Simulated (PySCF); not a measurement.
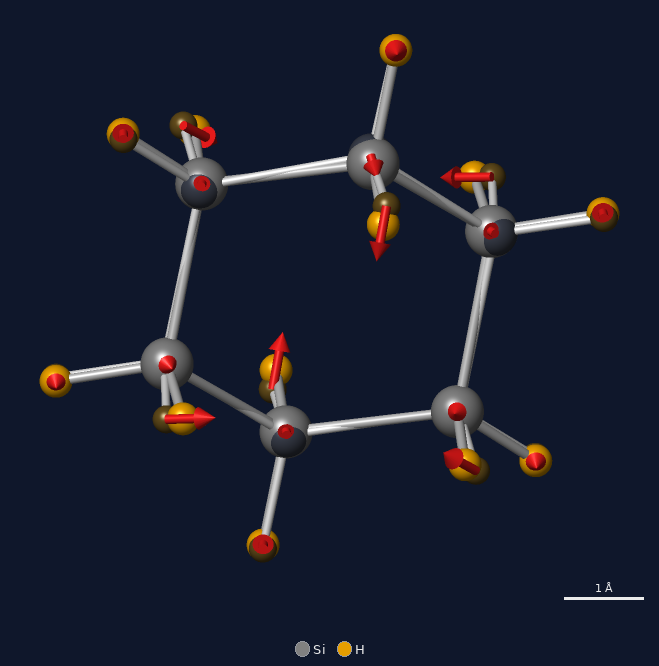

A relaxation of Si$_{6}$H$_{12}$. The starting structure is drawn faded, the final one solid; red arrows show the displacements, magnified 3 times. The two geometries are superimposed by the best rigid fit.

The picture is a ball-and-stick view, seen at a tilt.

The start comes from GFN2-xTB. Its atoms were then displaced at random by about 0.01 Å.

Level of theory: PBE0-D3(BJ)/def2-SVP geometry optimisation, gas phase (PySCF 2.14.0, density-fitted response routines). 

Question: Atoms of which element are displaced furthest, and by how much?

Answer: Hydrogen: up to 0.25 Å, against 0.12 Å for silicon.

Question: Describe the change and its energy.

Answer: An H atom moves most after the best rigid fit: 0.25 Å. Largest moves by element: H 0.25 Å, Si 0.12 Å. Near-neighbour distances that change, for instance: H–Si 1.424 → 1.498 Å, H–Si 1.448 → 1.498 Å, Si–Si 2.306 → 2.347 Å, H–Si 1.479 → 1.497 Å. Bond angles that change, for instance: H–Si–H 101.9° → 108.6°, H–Si–H 102.7° → 108.5°, Si–Si–Si 113.8° → 108.7°. After 9 geometry steps the energy has fallen by 30.0 kJ/mol. The run took 3.3 min on 1 thread of AMD EPYC 7R43 64-Core Processor, on a shared host.
